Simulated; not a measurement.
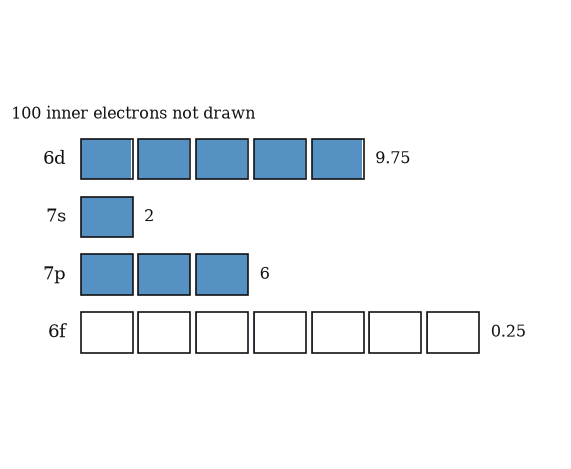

*The outer shells as the input fills them: a box for each of the 2l + 1 orbitals, shaded by the share of the shell that is filled, with the electron count at the right.*

**Atomic calculation, with input and output: Og**

System: Og, configuration [Rn] 5f14 6d9.75 7s2 7p6 6f0.25.
Method: Dirac Kohn-Sham, Wu-Cohen GGA, spin-unpolarised, spherical densities, finite nucleus (a radial solver).

**Input**
```
Z 118
configuration [Rn] 5f14 6d9.75 7s2 7p6 6f0.25
relativity Dirac
functional wc,pbe
spin unpolarised
j_filling energy
nucleus finite rms 6.1352 fm
c 137.035999084
```

Energies in input and log are in hartree, lengths in bohr (the nuclear radius in fm).

Launched within a batch (the task file carries these settings):
```bash
python <driver script> task.json out
```

**Log**
```
1s1/2   1   2.0000       -8141.38997366
2s1/2   1   2.0000       -1700.42366457
2p1/2   1   2.0000       -1668.19320961
2p3/2   1   4.0000       -1125.22845598
3s1/2   1   2.0000        -461.84104993
3p1/2   1   2.0000        -443.77688257
3p3/2   1   4.0000        -311.25621099
3d3/2   1   4.0000        -280.65735578
3d5/2   1   6.0000        -259.72055405
4s1/2   1   2.0000        -136.00610253
4p1/2   1   2.0000        -126.62260538
4p3/2   1   4.0000         -88.18689590
4d3/2   1   4.0000         -73.11251357
4d5/2   1   6.0000         -67.31280703
4f5/2   1   6.0000         -47.62121593
4f7/2   1   8.0000         -45.88560125
5s1/2   1   2.0000         -37.64888196
5p1/2   1   2.0000         -33.24900096
5p3/2   1   4.0000         -21.80054507
5d3/2   1   4.0000         -15.26980375
5d5/2   1   6.0000         -13.72108236
5f5/2   1   6.0000          -5.88140386
5f7/2   1   8.0000          -5.52133736
6s1/2   1   2.0000          -8.12672856
6p1/2   1   2.0000          -6.39357142
6p3/2   1   4.0000          -3.65251924
6d3/2   1   4.0000          -1.53735160
6d5/2   1   5.7500          -1.27946852
7s1/2   1   2.0000          -1.07604350
7p1/2   1   2.0000          -0.61665864
7p3/2   1   4.0000          -0.26577543
6f5/2   1   0.2500          -0.00596762
6f7/2   1   0.0000          -0.03524090
Etot -54838.616537903785
Ekin 83802.8102439107
Encl -156943.21458196355
Eh 19083.732319227456
Exc -781.9445190783983
err 0.00022747791298420583
it 170
```

**What the run reported**

| quantity | value |
| --- | --- |
| outcome | not converged |
| total energy | −54838.6165 hartree |
| kinetic energy | 83802.8102 hartree |
| electron–nucleus energy | −156943.2146 hartree |
| Hartree energy | 19083.7323 hartree |
| exchange–correlation energy | −781.944519 hartree |
| SCF iterations | 170 |
| hardware | 1 CPU thread, shared host |
| wall time | 2.7 s |

**What went wrong**

The run did not meet its convergence test in 170 iterations, so its last values are not results.
